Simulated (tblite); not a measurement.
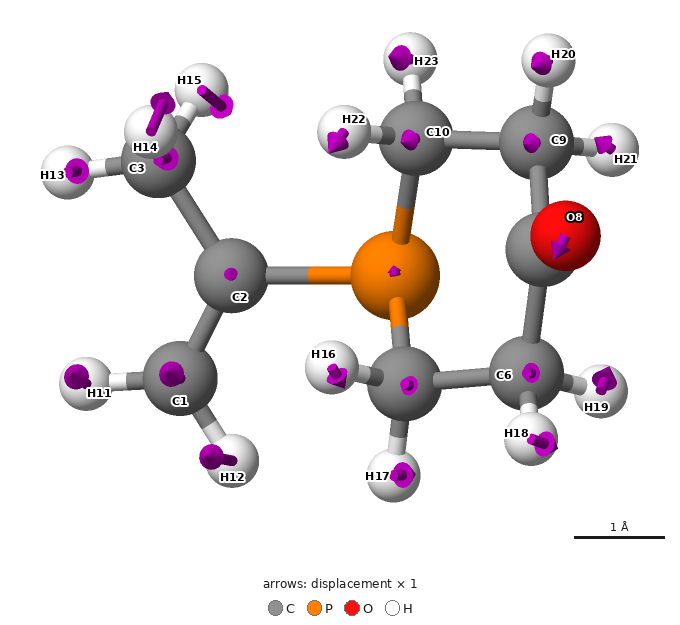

A relaxation of C$_{8}$H$_{13}$OP. The starting structure is drawn; purple arrows show the displacements, at their true length. The two geometries are superimposed by the best rigid fit.

Style: ball-and-stick. Shown at a tilt.

All numbers below come from GFN2-xTB geometry optimisation, gas phase (tblite 0.8.0). 

**What did the optimiser do to the structure, and how much energy did it gain?**

The largest move after the best rigid fit is that of an H atom, 1.07 Å. By element the largest moves are H 1.07 Å, C 0.64 Å, O 0.30 Å, P 0.12 Å. Among the contacts that change: C–O 1.233 → 1.205 Å, C–C 1.519 → 1.499 Å, C–P 1.853 → 1.835 Å, C–C 1.514 → 1.530 Å. Bond angles that change, for instance: C–C–P 120.9° → 114.2°, C–C–P 118.3° → 123.1°, C–P–C 103.0° → 98.6°. Among other motions, torsion angles change about C–P by about 35°. After 126 geometry steps the energy has fallen by 13.7 kJ/mol.

Cost: the GFN2-xTB geometry optimisation behind this (23 atoms in its input) took 0.98 s (wall time) on one thread of Arm Neoverse V2, with a peak memory of 0.18 GiB. The host was shared, so the time is rough.
